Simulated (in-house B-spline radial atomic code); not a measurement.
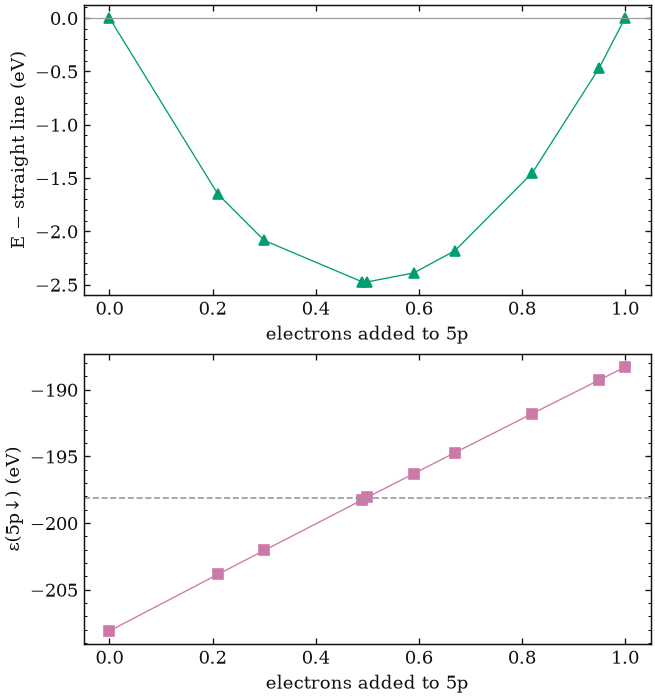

Theory: scalar-relativistic (spin-free one-electron X2C) exchange-only LDA (Slater), spin-polarised, spherical fractional occupations, Fermi nucleus, basis-set limit (computed with an in-house B-spline radial code). The occupation of the 5p shell is varied from Ac³⁺ ([Kr] 4d10 4f14 5s2 5p5 5d10 6s2 6p6 7s1 (high spin)) to Ac²⁺ ([Rn] 7s1 (high spin)), with spherical fractional occupations. The plot shows the total energy less the straight line between the end points, and the eigenvalue of 5p↓ (the dashed line is minus the energy to take the whole electron out).

**What does the shape say about the method?**

The curve is convex (below the straight line), with the largest deviation among the points computed, −2.47 eV, at 0.5. The end points differ by 198.1 eV, the energy to take the electron out. The eigenvalue, which is the slope of the energy (Janak's theorem), moves from −208.1 eV at 0 to −188.3 eV at 1; for a straight line it would stay constant, and a parabola would sag by an eighth of this change, scaled to a whole electron, 2.47 eV. Convexity is the mark of the delocalisation error, which puts fractional charges too low; for p, d and f shells the spherical spreading of the fraction adds to it. The shell lies under occupied ones, so the straight line is a guide here rather than an exact condition.

Time and hardware: 10 timed runs behind this took 0.21 to 0.31 s of wall time each (median 0.21 s), on one thread (processor not recorded).
